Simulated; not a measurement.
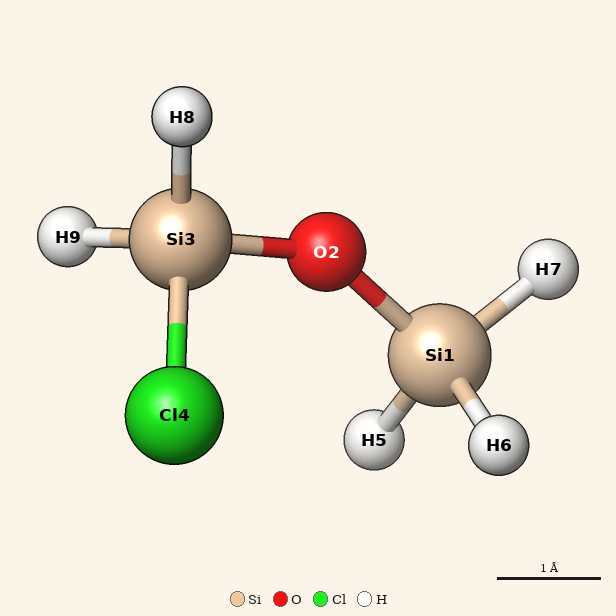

Source: calculation with the program.

Numbered structure. Geometry: moved along internal coordinates away from the minimum.

List the bonds and their lengths.

| bond | length (Å) | order |
| --- | --- | --- |
| Si1–O2 | 1.643 | single |
| Si1–H5 | 1.485 | single |
| Si1–H6 | 1.483 | single |
| Si1–H7 | 1.482 | single |
| O2–Si3 | 1.619 | single |
| Si3–Cl4 | 2.053 | single |
| Si3–H8 | 1.476 | single |
| Si3–H9 | 1.479 | single |

The run behind this (9 atoms in its input) needed 0.95 s on 4 threads (processor not recorded). The program was a development build.
